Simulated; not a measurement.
**Ti₁₈NO: geometry relaxation (part 1 of 2)**

- system: Ti₁₈NO (slab, 20 atoms in the cell)
- method: DFT PBE, scalar-relativistic, plane waves, PAW, no spin polarisation

The input holds or restrains some coordinates. It belongs to a series of runs on one base structure; here: end point A relaxed. Figures and captions count atoms from 1; the log counts them from 0 in places.

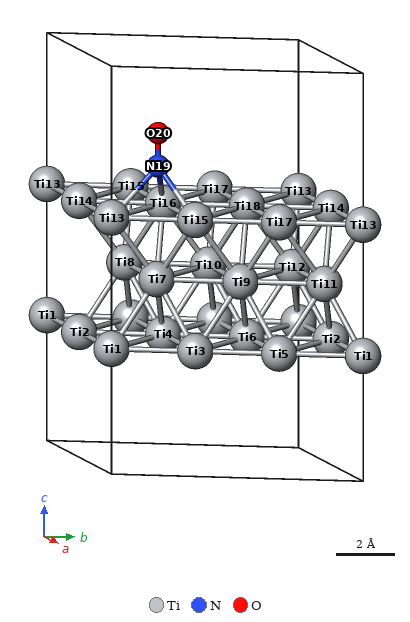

Fig. 1: The starting structure (ball-and-stick view of the cell of the calculation, with the vacuum cut short, seen slightly off an axis; atoms are numbered from 1 in the order of the input). An atom can appear more than once, as a periodic image.

### Key numbers

- outcome: converged under the restraints of the input
- electrons treated: 227
- free energy: −45936.2769 eV
- Fermi energy: 3.396 eV
- final volume: 754.47 Å³
- largest force (length of the vector) at the end, held atoms and coordinates included: 0.269 eV/Å
- hardware: 4 threads of Intel Xeon (Granite Rapids), 32 GiB of memory available, shared host
- wall time: 89 s (CPU time 4.6 min)
- peak memory: 2.2 GiB

The cell holds an odd number of electrons but the run has no spin polarisation.

### Input
```yaml
crystal:
  lattice:
    - [5.9, 0.0, 0.0]
    - [4.425, 7.664325, 0.0]
    - [0.0, 0.0, 16.6846]
  atoms:
    - { symbol: Ti, position: [0.0, 0.0, 0.0599355] }
    - { symbol: Ti, position: [0.5, 0.0, 0.0599355] }
    - { symbol: Ti, position: [0.0, 0.3333333, 0.0599355] }
    - { symbol: Ti, position: [0.5, 0.3333333, 0.0599355] }
    - { symbol: Ti, position: [0.0, 0.6666667, 0.0599355] }
    - { symbol: Ti, position: [0.5, 0.6666667, 0.0599355] }
    - { symbol: Ti, position: [-0.1666667, 0.2222222, 0.2003225] }
    - { symbol: Ti, position: [0.3333333, 0.2222222, 0.2003225] }
    - { symbol: Ti, position: [-0.1666667, 0.5555556, 0.2003225] }
    - { symbol: Ti, position: [0.3333333, 0.5555556, 0.2003225] }
    - { symbol: Ti, position: [-0.1666667, 0.8888889, 0.2003225] }
    - { symbol: Ti, position: [0.3333333, 0.8888889, 0.2003225] }
    - { symbol: Ti, position: [0.0, 0.0, 0.3407094] }
    - { symbol: Ti, position: [0.5, 0.0, 0.3407094] }
    - { symbol: Ti, position: [0.0, 0.3333333, 0.3407094] }
    - { symbol: Ti, position: [0.5, 0.3333333, 0.3407094] }
    - { symbol: Ti, position: [0.0, 0.6666667, 0.3407094] }
    - { symbol: Ti, position: [0.5, 0.6666667, 0.3407094] }
    - { symbol: "N", position: [0.838514, 0.2267014, 0.4425998] }
    - { symbol: O, position: [0.838514, 0.2267014, 0.5133237] }
basis:
  ecutwfc: 420.0
kpoints:
  mp_grid: { grid: [3, 2, 1] }
hamiltonian:
  xc: pbe
scf:
  occupations: { method: gaussian, width: 0.1 }
  lower_state_search: "off"
relax:
  f_tol: 0.03
  max_steps: 60
  adjacent_minimum: "off"
  constraints: [{ sites: [0, 1, 2, 3, 4, 5] }]
```

Run as:
```bash
dft run input.yaml --threads 4 --pin off --max-ram 10240MiB --backend cpu --events-out ev --progress --plain --runs-dir out
```

### Output
```
Engine: dft, x86_64-unknown-linux-gnu
Pseudopotentials: kind: paw
Pseudopotential: Ti, paw, valence charge 12, recommended cutoff 420 eV (normal), Ti.paw
Pseudopotential: N, paw, valence charge 5, recommended cutoff 420 eV (normal), N.paw
Pseudopotential: O, paw, valence charge 6, recommended cutoff 420 eV (normal), O.paw
Functional definition: PBE
  parameter kappa = 0.804
  parameter beta = 0.06672455060314922
  exchange = pbe_x(kappa = kappa, mu = beta*pi^2/3)
  correlation = pbe_c(beta = beta)
Crystal: 20 atoms, lattice volume = 754.470 Å³
Basis set: ecut = 420 eV, 14713 PW (Γ), exchange–correlation on 80×120×240 points (8 copies of the dense FFT grid, shifted against one another)
Bands: 137, of which v1, the nominal top of the filled ones, is band 114 counted from 1 (113 counted from 0)
Symmetry: 1 space group operations
Space group: P1 (ITA 1), of the structure as read, at distance tolerance 9.1e-5 Å
k-points: 4 of 6 (time reversal used)
Non-local potential: Ti, projectors of the file, l = 0: 3, l = 1: 2, l = 2: 3, l = 3: 1
Non-local potential: N, projectors of the file, l = 0: 2, l = 1: 2, l = 2: 1
Non-local potential: O, projectors of the file, l = 0: 2, l = 1: 2, l = 2: 1
PAW form: soft (Blöchl's): semilocal exchange-correlation on the pseudo side does not see the compensation charge
PAW one-centre angular grid: Ti, 590 points (default); XC on 64 Gauss nodes
PAW one-centre angular grid: N, 110 points (default); XC on 64 Gauss nodes
PAW one-centre angular grid: O, 110 points (default); XC on 64 Gauss nodes
Initial density: superposition of atomic densities (neutral atoms: chi_scale 0, normalization atom), corrected by the library's trained network
Initial wavefunctions: pseudopotential atomic-orbital guess
Functional: x = pbe(κ = 0.804, μ = 0.2195149727645171), c = pbe(β = 0.06672455060314922)
SCF iter   1: F=—  HF=-45933.264726 eV  |F-HF|=—  |Δ(HF+E_count)|=         —  Δρ=1.24e-2  dr2=1.51e1  ethr=1.77e-3  ⟨swp⟩=11.0  Hψ=2704  notcnv=0
preconditioner: auto → LDOS  [metal: Δε(μ)=0.035 eV  Ē_g=2.698 eV  σ=0.100 eV  W_gap=0.19  n_scr=140 (ndim 8)  ℏωp=12.2 eV  f_vac=0.458  D(μ)=38.73/eV (n_scr^D=348)  β→1.0]
SCF iter   2: F=—  HF=-45933.088747 eV  |F-HF|=—  |Δ(HF+E_count)|=   1.76e-1  Δρ=4.69e-3  dr2=9.60e-1  ethr=1.77e-3  ⟨swp⟩=2.0  Hψ=687  notcnv=0  defer=14
SCF iter   3: F=—  HF=-45933.078588 eV  |F-HF|=—  |Δ(HF+E_count)|=   1.02e-2  Δρ=1.29e-3  dr2=4.10e-2  ethr=4.23e-4  ⟨swp⟩=2.0  Hψ=765  notcnv=0  defer=17
SCF iter   4: F=—  HF=-45933.077505 eV  |F-HF|=—  |Δ(HF+E_count)|=   1.08e-3  Δρ=4.17e-4  dr2=3.05e-3  ethr=1.81e-5  ⟨swp⟩=2.0  Hψ=673  notcnv=0  defer=17
SCF iter   5: F=—  HF=-45933.077543 eV  |F-HF|=—  |Δ(HF+E_count)|=   3.83e-5  Δρ=2.38e-4  dr2=9.83e-4  ethr=1.34e-6  ⟨swp⟩=2.0  Hψ=715  notcnv=0  defer=14
SCF iter   6: F=—  HF=-45933.077597 eV  |F-HF|=—  |Δ(HF+E_count)|=   5.36e-5  Δρ=9.16e-5  dr2=1.20e-4  ethr=4.33e-7  ⟨swp⟩=2.0  Hψ=661  notcnv=0  defer=14
SCF iter   7: F=—  HF=-45933.077615 eV  |F-HF|=—  |Δ(HF+E_count)|=   1.88e-5  Δρ=4.31e-5  dr2=3.60e-5  ethr=5.27e-8  ⟨swp⟩=2.0  Hψ=687  notcnv=0  defer=14
SCF iter   8: F=-45933.077614 eV  HF=-45933.077618 eV  |F-HF|=3.46e-6  |Δ(HF+E_count)|=   2.37e-6  Δρ=1.64e-5  dr2=5.92e-6  ethr=9.91e-9  ⟨swp⟩=4.2  Hψ=1462  notcnv=0
SCF 1 converged in 8 iterations: F = -45933.077614 eV  dr2 = 5.92e-6
  greatest PAW one-centre occupation: 0.999 electrons in one spin orbital (limit 2), on the Ti atom at site 9 (counted from 0), in its partial waves of l = 0
relax step   1: F+E_penalty+E_count = -45933.07761419 eV  Δ(F+E_penalty+E_count) = +0.000e0 eV  max|allowed force component| = 4.464e0 eV/Å  Δτ_max = 0.0000 Å  (8 SCF iters, dr2 threshold 2.25e-5 eV, accepted)
Initial density: handed on by an earlier stage of this run
Initial wavefunctions: those handed on with the density
iter 1 solved again at ethr=2.27e-3 eV; its pass at ethr=3.10e-3 eV (dr2=5.16e0 eV) is discarded
SCF iter   1: F=—  HF=-45934.067243 eV  |F-HF|=—  |Δ(HF+E_count)|=         —  Δρ=1.76e-2  dr2=5.15e0  ethr=2.27e-3  ⟨swp⟩=1.0  Hψ=1887  notcnv=0  defer=7
preconditioner: auto → LDOS  [metal: Δε(μ)=0.021 eV  Ē_g=2.748 eV  σ=0.100 eV  W_gap=0.12  n_scr=140 (ndim 8)  ℏωp=12.2 eV  f_vac=0.464  D(μ)=34.14/eV (n_scr^D=288)  β→1.0]
SCF iter   2: F=—  HF=-45934.126626 eV  |F-HF|=—  |Δ(HF+E_count)|=   5.94e-2  Δρ=2.01e-2  dr2=6.04e0  ethr=2.27e-3  ⟨swp⟩=3.0  Hψ=822  notcnv=0  defer=7
SCF iter   3: F=—  HF=-45933.709725 eV  |F-HF|=—  |Δ(HF+E_count)|=   4.17e-1  Δρ=2.21e-3  dr2=9.21e-2  ethr=2.27e-3  ⟨swp⟩=2.0  Hψ=841  notcnv=0  defer=7
SCF iter   4: F=—  HF=-45933.708755 eV  |F-HF|=—  |Δ(HF+E_count)|=   9.70e-4  Δρ=5.87e-4  dr2=5.83e-3  ethr=4.06e-5  ⟨swp⟩=2.0  Hψ=776  notcnv=0  defer=18
SCF iter   5: F=—  HF=-45933.708889 eV  |F-HF|=—  |Δ(HF+E_count)|=   1.34e-4  Δρ=2.25e-4  dr2=5.82e-4  ethr=2.57e-6  ⟨swp⟩=2.0  Hψ=708  notcnv=0  defer=18
SCF iter   6: F=—  HF=-45933.708977 eV  |F-HF|=—  |Δ(HF+E_count)|=   8.80e-5  Δρ=1.30e-4  dr2=2.50e-4  ethr=2.56e-7  ⟨swp⟩=2.0  Hψ=714  notcnv=0  defer=18
SCF iter   7: F=-45933.708975 eV  HF=-45933.708982 eV  |F-HF|=7.17e-6  |Δ(HF+E_count)|=   5.16e-6  Δρ=3.23e-5  dr2=1.65e-5  ethr=4.41e-8  ⟨swp⟩=3.0  Hψ=1830  notcnv=0
SCF 2 converged in 7 iterations: F = -45933.708975 eV  dr2 = 1.65e-5
  greatest PAW one-centre occupation: 0.999 electrons in one spin orbital (limit 2), on the Ti atom at site 11 (counted from 0), in its partial waves of l = 0
relax step   2: F+E_penalty+E_count = -45933.70897463 eV  Δ(F+E_penalty+E_count) = -6.314e-1 eV  max|allowed force component| = 3.442e0 eV/Å  Δτ_max = 0.1943 Å  (7 SCF iters, dr2 threshold 1.00e-4 eV, accepted)
iter 1 solved again at ethr=1.48e-3 eV; its pass at ethr=3.10e-3 eV (dr2=3.36e0 eV) is discarded
SCF iter   1: F=—  HF=-45934.348072 eV  |F-HF|=—  |Δ(HF+E_count)|=         —  Δρ=1.62e-2  dr2=3.35e0  ethr=1.48e-3  ⟨swp⟩=1.0  Hψ=1755  notcnv=0  defer=12
preconditioner: auto → LDOS  [metal: Δε(μ)=0.022 eV  Ē_g=2.727 eV  σ=0.100 eV  W_gap=0.13  n_scr=140 (ndim 8)  ℏωp=12.2 eV  f_vac=0.467  D(μ)=35.77/eV (n_scr^D=326)  β→1.0]
SCF iter   2: F=—  HF=-45934.574457 eV  |F-HF|=—  |Δ(HF+E_count)|=   2.26e-1  Δρ=2.55e-2  dr2=1.03e1  ethr=1.48e-3  ⟨swp⟩=3.0  Hψ=829  notcnv=0  defer=12  recentre
SCF iter   3: F=—  HF=-45934.096491 eV  |F-HF|=—  |Δ(HF+E_count)|=   4.78e-1  Δρ=7.45e-3  dr2=7.45e-1  ethr=1.48e-3  ⟨swp⟩=2.0  Hψ=872  notcnv=0  defer=15
SCF iter   4: F=—  HF=-45934.039991 eV  |F-HF|=—  |Δ(HF+E_count)|=   5.65e-2  Δρ=8.22e-4  dr2=1.31e-2  ethr=3.28e-4  ⟨swp⟩=2.0  Hψ=755  notcnv=0  defer=17
SCF iter   5: F=—  HF=-45934.039033 eV  |F-HF|=—  |Δ(HF+E_count)|=   9.57e-4  Δρ=2.69e-4  dr2=8.42e-4  ethr=5.75e-6  ⟨swp⟩=2.5  Hψ=727  notcnv=0  defer=17
[...]
  greatest PAW one-centre occupation: 0.999 electrons in one spin orbital (limit 2), on the Ti atom at site 6 (counted from 0), in its partial waves of l = 0
relax step   3: F+E_penalty+E_count = -45934.03912021 eV  Δ(F+E_penalty+E_count) = -3.301e-1 eV  max|allowed force component| = 3.266e-1 eV/Å  Δτ_max = 0.1944 Å  (7 SCF iters, dr2 threshold 1.00e-4 eV, accepted)
preconditioner: auto → LDOS  [metal: Δε(μ)=0.054 eV  Ē_g=2.697 eV  σ=0.100 eV  W_gap=0.29  n_scr=140 (ndim 8)  ℏωp=12.2 eV  f_vac=0.477  D(μ)=31.05/eV (n_scr^D=268)  β→1.0]
  greatest PAW one-centre occupation: 0.999 electrons in one spin orbital (limit 2), on the Ti atom at site 10 (counted from 0), in its partial waves of l = 0
relax step   4: F+E_penalty+E_count = -45934.21005209 eV  Δ(F+E_penalty+E_count) = -1.709e-1 eV  max|allowed force component| = 2.584e-1 eV/Å  Δτ_max = 0.2000 Å  (8 SCF iters, dr2 threshold 6.67e-6 eV, accepted)
preconditioner: auto → LDOS  [metal: Δε(μ)=0.009 eV  Ē_g=2.705 eV  σ=0.100 eV  W_gap=0.05  n_scr=140 (ndim 8)  ℏωp=12.2 eV  f_vac=0.477  D(μ)=33.24/eV (n_scr^D=280)  β→1.0]
relax step   5: F+E_penalty+E_count = -45934.28202150 eV  Δ(F+E_penalty+E_count) = -7.197e-2 eV  max|allowed force component| = 4.346e-1 eV/Å  Δτ_max = 0.2000 Å  (7 SCF iters, dr2 threshold 4.17e-6 eV, accepted)
preconditioner: auto → LDOS  [metal: Δε(μ)=0.009 eV  Ē_g=2.710 eV  σ=0.100 eV  W_gap=0.05  n_scr=140 (ndim 8)  ℏωp=12.2 eV  f_vac=0.478  D(μ)=35.10/eV (n_scr^D=318)  β→1.0]
relax step   6: F+E_penalty+E_count = -45934.37749793 eV  Δ(F+E_penalty+E_count) = -9.548e-2 eV  max|allowed force component| = 7.133e-1 eV/Å  Δτ_max = 0.2000 Å  (6 SCF iters, dr2 threshold 1.00e-4 eV, accepted)
preconditioner: auto → LDOS  [metal: Δε(μ)=0.021 eV  Ē_g=2.724 eV  σ=0.100 eV  W_gap=0.12  n_scr=140 (ndim 8)  ℏωp=12.2 eV  f_vac=0.477  D(μ)=37.13/eV (n_scr^D=342)  β→1.0]
relax step   7: F+E_penalty+E_count = -45934.56292291 eV  Δ(F+E_penalty+E_count) = -1.854e-1 eV  max|allowed force component| = 9.402e-1 eV/Å  Δτ_max = 0.1926 Å  (5 SCF iters, dr2 threshold 1.00e-4 eV, accepted)
preconditioner: auto → LDOS  [metal: Δε(μ)=0.014 eV  Ē_g=2.751 eV  σ=0.100 eV  W_gap=0.08  n_scr=140 (ndim 8)  ℏωp=12.2 eV  f_vac=0.476  D(μ)=39.81/eV (n_scr^D=360)  β→1.0]
relax step   8: F+E_penalty+E_count = -45934.94523001 eV  Δ(F+E_penalty+E_count) = -3.823e-1 eV  max|allowed force component| = 2.270e0 eV/Å  Δτ_max = 0.1951 Å  (7 SCF iters, dr2 threshold 1.00e-4 eV, accepted)
preconditioner: auto → LDOS  [metal: Δε(μ)=0.020 eV  Ē_g=2.799 eV  σ=0.100 eV  W_gap=0.11  n_scr=140 (ndim 8)  ℏωp=12.2 eV  f_vac=0.476  D(μ)=39.69/eV (n_scr^D=360)  β→1.0]
relax step   9: F+E_penalty+E_count = -45935.36712150 eV  Δ(F+E_penalty+E_count) = -4.219e-1 eV  max|allowed force component| = 1.859e0 eV/Å  Δτ_max = 0.1952 Å  (7 SCF iters, dr2 threshold 1.00e-4 eV, accepted)
preconditioner: auto → LDOS  [metal: Δε(μ)=0.023 eV  Ē_g=2.850 eV  σ=0.100 eV  W_gap=0.13  n_scr=140 (ndim 8)  ℏωp=12.2 eV  f_vac=0.477  D(μ)=39.24/eV (n_scr^D=356)  β→1.0]
relax step  10: F+E_penalty+E_count = -45935.67026127 eV  Δ(F+E_penalty+E_count) = -3.031e-1 eV  max|allowed force component| = 9.564e-1 eV/Å  Δτ_max = 0.1966 Å  (6 SCF iters, dr2 threshold 1.00e-4 eV, accepted)
preconditioner: auto → LDOS  [metal: Δε(μ)=0.018 eV  Ē_g=2.861 eV  σ=0.100 eV  W_gap=0.10  n_scr=140 (ndim 8)  ℏωp=12.2 eV  f_vac=0.478  D(μ)=37.69/eV (n_scr^D=342)  β→1.0]
relax step  11: F+E_penalty+E_count = -45935.86230806 eV  Δ(F+E_penalty+E_count) = -1.920e-1 eV  max|allowed force component| = 6.999e-1 eV/Å  Δτ_max = 0.1949 Å  (6 SCF iters, dr2 threshold 1.00e-4 eV, accepted)
preconditioner: auto → LDOS  [metal: Δε(μ)=0.017 eV  Ē_g=2.894 eV  σ=0.100 eV  W_gap=0.10  n_scr=140 (ndim 8)  ℏωp=12.2 eV  f_vac=0.480  D(μ)=36.67/eV (n_scr^D=330)  β→1.0]
relax step  12: F+E_penalty+E_count = -45935.99909644 eV  Δ(F+E_penalty+E_count) = -1.368e-1 eV  max|allowed force component| = 3.161e-1 eV/Å  Δτ_max = 0.1950 Å  (6 SCF iters, dr2 threshold 1.00e-4 eV, accepted)
preconditioner: auto → LDOS  [metal: Δε(μ)=0.016 eV  Ē_g=2.898 eV  σ=0.100 eV  W_gap=0.09  n_scr=140 (ndim 8)  ℏωp=12.2 eV  f_vac=0.482  D(μ)=35.91/eV (n_scr^D=326)  β→1.0]
relax step  13: F+E_penalty+E_count = -45936.12922272 eV  Δ(F+E_penalty+E_count) = -1.301e-1 eV  max|allowed force component| = 3.077e-1 eV/Å  Δτ_max = 0.1982 Å  (7 SCF iters, dr2 threshold 2.04e-5 eV, accepted)
preconditioner: auto → LDOS  [metal: Δε(μ)=0.025 eV  Ē_g=2.945 eV  σ=0.100 eV  W_gap=0.14  n_scr=140 (ndim 8)  ℏωp=12.2 eV  f_vac=0.483  D(μ)=35.88/eV (n_scr^D=326)  β→1.0]
relax step  14: F+E_penalty+E_count = -45936.24133642 eV  Δ(F+E_penalty+E_count) = -1.121e-1 eV  max|allowed force component| = 2.929e-1 eV/Å  Δτ_max = 0.1951 Å  (8 SCF iters, dr2 threshold 1.93e-5 eV, accepted)
preconditioner: auto → LDOS  [metal: Δε(μ)=0.011 eV  Ē_g=2.957 eV  σ=0.100 eV  W_gap=0.06  n_scr=140 (ndim 8)  ℏωp=12.2 eV  f_vac=0.484  D(μ)=37.33/eV (n_scr^D=342)  β→1.0]
  greatest PAW one-centre occupation: 0.999 electrons in one spin orbital (limit 2), on the Ti atom at site 8 (counted from 0), in its partial waves of l = 0
relax step  15: F+E_penalty+E_count = -45936.26342849 eV  Δ(F+E_penalty+E_count) = -2.209e-2 eV  max|allowed force component| = 2.361e-1 eV/Å  Δτ_max = 0.1856 Å  (7 SCF iters, dr2 threshold 7.78e-5 eV, accepted)
preconditioner: auto → LDOS  [metal: Δε(μ)=0.024 eV  Ē_g=2.932 eV  σ=0.100 eV  W_gap=0.13  n_scr=140 (ndim 8)  ℏωp=12.2 eV  f_vac=0.483  D(μ)=37.47/eV (n_scr^D=342)  β→1.0]
relax step  16: F+E_penalty+E_count = -45936.27510089 eV  Δ(F+E_penalty+E_count) = -1.167e-2 eV  max|allowed force component| = 6.463e-2 eV/Å  Δτ_max = 0.0423 Å  (6 SCF iters, dr2 threshold 3.62e-5 eV, accepted)
preconditioner: auto → LDOS  [metal: Δε(μ)=0.018 eV  Ē_g=2.929 eV  σ=0.100 eV  W_gap=0.10  n_scr=140 (ndim 8)  ℏωp=12.2 eV  f_vac=0.483  D(μ)=37.09/eV (n_scr^D=342)  β→1.0]
relax step  17: F+E_penalty+E_count = -45936.27564039 eV  Δ(F+E_penalty+E_count) = -5.395e-4 eV  max|allowed force component| = 5.300e-2 eV/Å  Δτ_max = 0.0369 Å  (9 SCF iters, accepted)
preconditioner: auto → LDOS  [metal: Δε(μ)=0.021 eV  Ē_g=2.926 eV  σ=0.100 eV  W_gap=0.12  n_scr=140 (ndim 8)  ℏωp=12.2 eV  f_vac=0.483  D(μ)=37.56/eV (n_scr^D=342)  β→1.0]
relax step  18: F+E_penalty+E_count = -45936.27691532 eV  Δ(F+E_penalty+E_count) = -1.275e-3 eV  max|allowed force component| = 2.450e-2 eV/Å  Δτ_max = 0.0105 Å  (8 SCF iters, accepted)
```

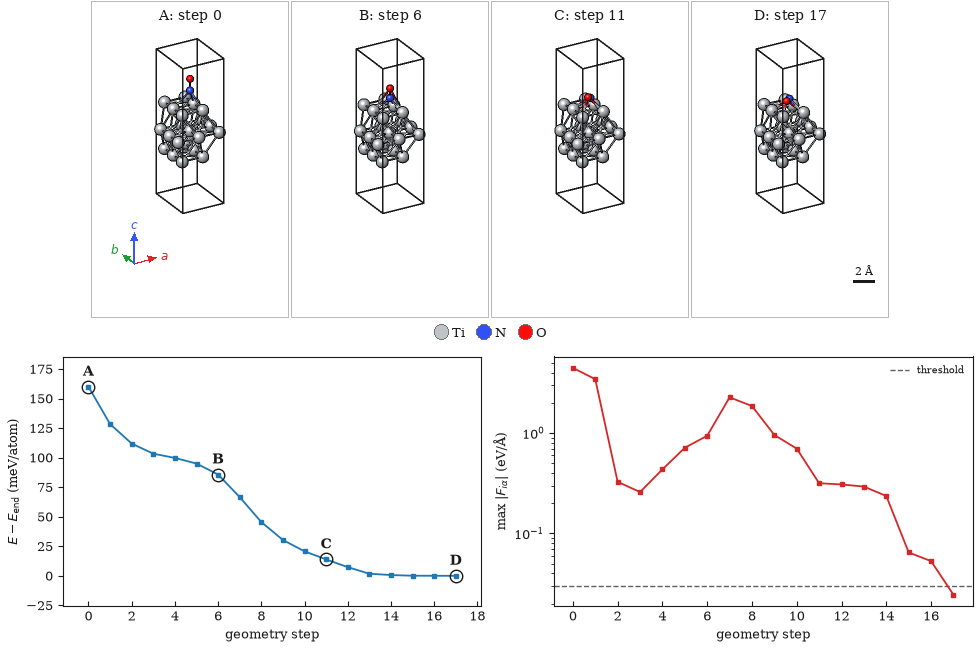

Fig. 2: Frames of the restrained relaxation (ball-and-stick view of the cell of the calculation, with the vacuum cut short (origin shifted), seen slightly off an axis) above the curves, on which the letters mark them (the first geometry is step 0 here and step 1 in the log).

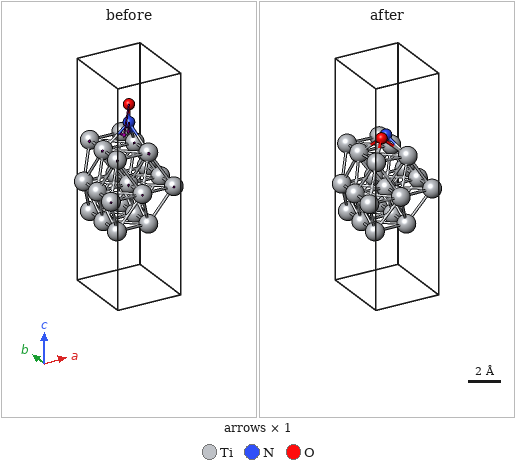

Fig. 3: Before (left) and after (right) the restrained relaxation, at one scale (ball-and-stick view of the cell of the calculation, with the vacuum cut short (origin shifted), seen slightly off an axis). The pink arrows give the displacements, at true length. After 17 geometry steps the energy has fallen by 160 meV per atom. The largest force component left free by the constraints goes from 4.5 to 0.025 eV/Å. The largest move is that of O20, 2.46 Å. Largest moves by element: O 2.46 Å, N 0.81 Å, Ti 0.27 Å. The cell stays as it was. Among the contacts that change: Ti14–O20 4.507 → 2.096 Å, Ti16–O20 3.360 → 2.109 Å, Ti13–O20 3.364 → 2.119 Å, Ti15–N19 2.364 → 1.953 Å. New near contacts form: Ti13–O20 (3.36 → 2.12 Å), Ti14–O20 (4.51 → 2.10 Å), Ti16–O20 (3.36 → 2.11 Å). Among the angles that change: Ti16–N19–O20 134.5° → 71.1°, Ti13–N19–O20 134.4° → 71.8°, Ti13–N19–Ti16 74.8° → 99.7°. (Atoms are counted from 1 in the order of the input.)

```
NSCF: frozen V_eff on 4 k-points
the band table was solved once a step of the walk had ended and its energy, with any forces and stress, was formed, with the checks that follow a solve (2774 applications of the Hamiltonian). They found nothing against the state; the energy, forces and stress were not computed again (output.eigenvalues in the input reference)
Free energy (F): -45936.276915 eV
Harris-Foulkes:  -45936.276915 eV  (|F-HF|=5.95e-9)
Internal energy: -45936.089918 eV  (E = F + TS)
E sigma→0 (E₀):  -45936.183417 eV
Entropy (-TS):   -0.186997 eV (-9.350 meV/atom)
Fermi energy:    3.396333 eV
--- Per-component energies (eV) ---
  E_band       = -5065.182931
  E_kinetic    = 5198.728074
  E_local      = -115824.814552  (includes V_loc(G=0)·N_el)
  E_nonlocal   = 249.586268
  E_hartree    = 55398.588435
[...]
  E_xc         = -1876.883860
  E_vxc        = -2349.920103  (∫ρ·V_xc dr)
  E_paw        = -19144.798909  (= ΣΔE_a)
  E_vpaw       = -3135.932625  (= ΣTr[D̂ρ^β])
  E_aug_tail   = 0.004616  (compensation charges beyond the density's cutoff)
  E_ewald      = 30063.500011
  E_smearing   = -0.186997  (= −TS)
  E_closure    = 0.000000  (closes the sum)
  Σ components = -45936.276915   (vs F -45936.276915, Δ=0.00e0)
```
